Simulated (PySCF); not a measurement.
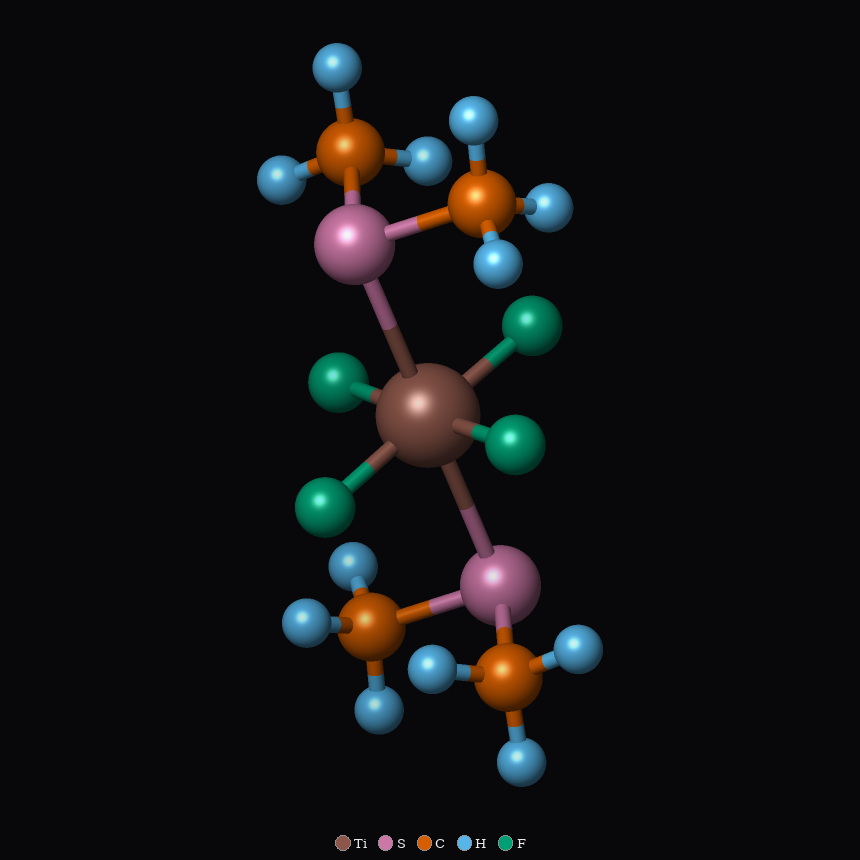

Charge 0, singlet. The geometry was computed by an optimisation with PBE0-D3(BJ)/def2-SVP. No frequency run is at hand to confirm it as a minimum. Properties computed with CAM-B3LYP/def2-SVPD, gas phase (PySCF 2.14.0). Excitations: vertical, linear response.

Predict the main results.

The species is C4H12F4S2Ti (`C[S](C)->[Ti]([F])([F])([F])([F])<-[S](C)C`).
- dipole moment: 0.03 D
- HOMO energy (Kohn–Sham orbital): −8.92 eV
- LUMO energy (Kohn–Sham orbital): −1.18 eV
- HOMO–LUMO gap: 7.75 eV
- mean static polarisability: 133.9 bohr³
- lowest vertical singlet excitation: 4.30 eV
- its oscillator strength: 0.004
- brightest of the 15 lowest singlets: 5.70 eV
- its oscillator strength: 0.67

The TDDFT CAM-B3LYP/def2-SVPD run behind this (23 atoms in its input) took 6.1 min of wall time on 2 threads of Intel Xeon Platinum 8259CL, with a peak memory of 3.2 GiB. The host was shared, so the time is rough.
